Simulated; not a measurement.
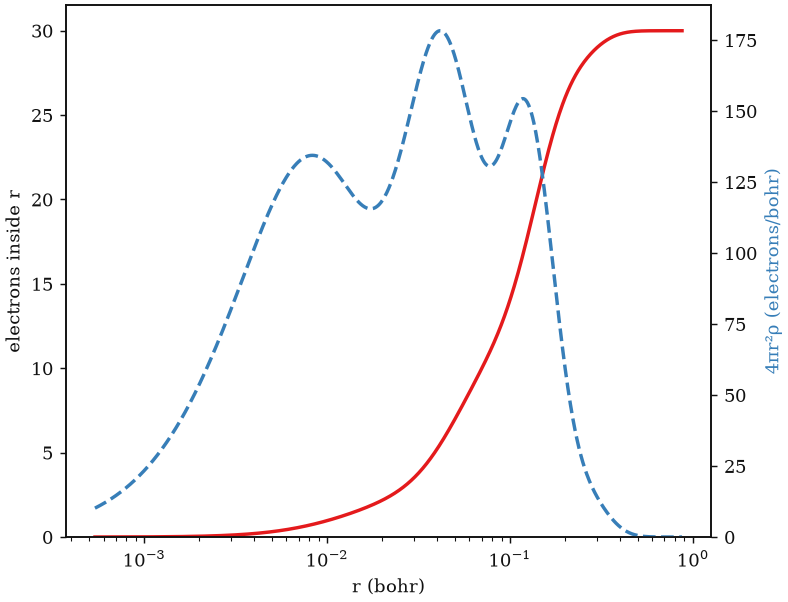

The Np⁶³⁺ ion; electrons: [Ar] 3d10 4s2. All numbers are computed, not measured: scalar-relativistic Kohn-Sham, PBE, spin-unpolarised, spherical densities, finite nucleus (the in-house radial solver).

The plot shows the number of electrons inside radius r (solid) and the radial density 4πr²ρ (dashed).

Question: Describe it and give its main numbers.

Answer: The count levels off at 30 electrons. Half of them lie within 0.107 bohr, 90 % within 0.219 bohr and 99 % within 0.376 bohr. The radial density has minima at 0.0173 and 0.0774 bohr, where the count stands at 1.9 and 10.9; these part the shells that the density resolves.

Timing: the run behind this needed 0.11 s of wall time on one thread (processor not recorded).
